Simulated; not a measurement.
CH3AlFO (SMILES [CH2][Al]([OH])[F]) (doublet)

Input

```
basis:
  gaussian: {orbitals: def2-TZVPD}
crystal:
  periodic: [false, false, false]
  atoms:
    - symbol: C
      position_ang: [-1.598249, 0.118390, -0.287196]
    - symbol: Al
      position_ang: [-0.099354, 0.548589, 0.832378]
    - symbol: F
      position_ang: [-0.315425, 1.001137, 2.437554]
    - symbol: O
      position_ang: [1.484633, 0.469450, 0.183825]
    - symbol: H
      position_ang: [-1.492581, -0.182222, -1.345152]
    - symbol: H
      position_ang: [2.283578, 0.674476, 0.697582]
    - symbol: H
      position_ang: [-2.650092, 0.143131, 0.049199]
magnetization: {spin_polarized: true, initial_magnetization: 1}
hamiltonian: {xc: {name: PBE0}}
output: {forces: true, orbitals: {seedname: orbitals}}
```

Launched as:

```sh
dft run input.yaml --threads 1 --pin off --max-ram 2610MiB --events-out events.jsonl --progress --plain --runs-dir runs
```

Geometry: BLYP-D3(BJ)/def2-SVP.

All numbers below come from isolated molecule in a Gaussian basis; Kohn-Sham density functional theory, functional PBE0.

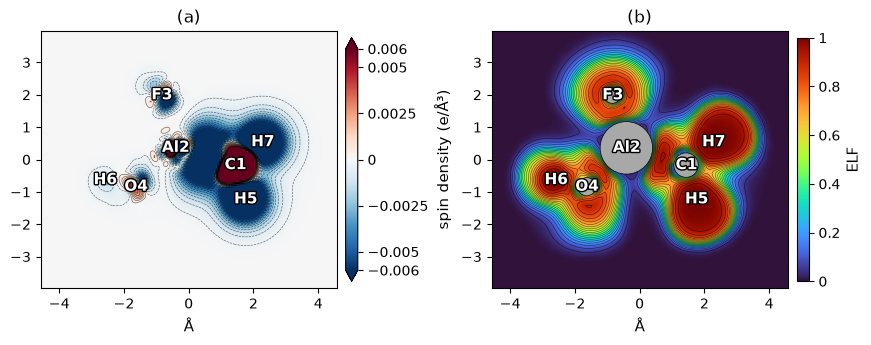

Figure 1. (a) spin density; (b) electron localisation function on the molecular plane. Grey discs cover the atomic cores in the ELF map.

### Interpret the plot.

- The section cuts through C, Al, F, O and H sites.
- Al–F (1.68 Å): the ELF peaks at about 0.85 in the valence shell of F, 0.5 Å from its nucleus, and is about 0.30 at the midpoint.
- Al–O (1.71 Å): the ELF peaks at about 0.90 in the valence shell of O, 0.6 Å from its nucleus, and is about 0.50 at the midpoint.
- C–Al (1.92 Å): the ELF peaks at about 0.95 between the atoms; a polar covalent bond.
- O–H (0.97 Å): the ELF climbs to about 1 towards the hydrogen, as it does in any bond to H (a covalent bond by its length).
- C–H (1.10 Å): the ELF climbs to about 1 towards the hydrogen; an ordinary covalent bond to hydrogen.
- The ELF also peaks beside O4 and F3, away from the bonds: non-bonding electrons, paired or unpaired.
- The unpaired spin (1 electron) lies mostly on C1 (about 0.8) and Al2 (about 0.1), in electrons by Hirshfeld's partition.

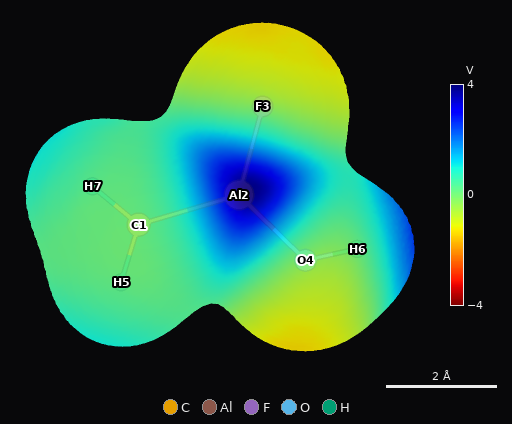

Figure 2. The electrostatic potential painted on the density surface at 0.002 e/bohr³, seen across its widest extent; the colour scale runs from red (negative) to blue (positive).

### Where is the surface potential most negative and most positive?

The most negative region (about −1.4 V) lies over F3 and O4, the most positive (about +3.8 V) over Al2.

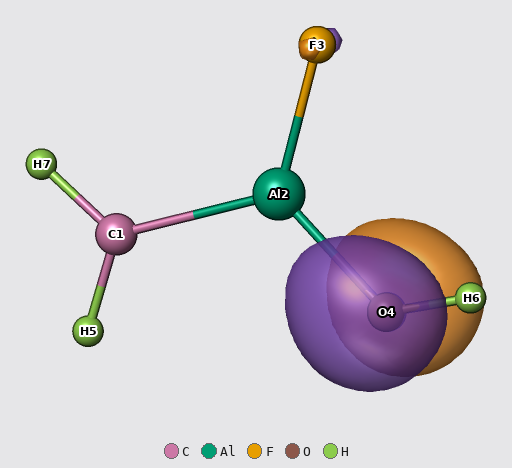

Figure 3. The HOMO (β) at ±0.2 Å⁻³ᐟ² (orange and purple are the two phases), seen at a tilt.

### Describe this orbital and give its energy.

Its weight (Hirshfeld) is mainly on O4 (about 80 %); it changes sign across the molecular plane (π type). Its energy is −9.38 eV.

Timing: the run behind this (7 atoms in its input) took 21 s (wall time) on one thread of Intel Xeon at 2.5 GHz (Skylake/Cascade Lake). The host was shared with other jobs. The program was a development build.
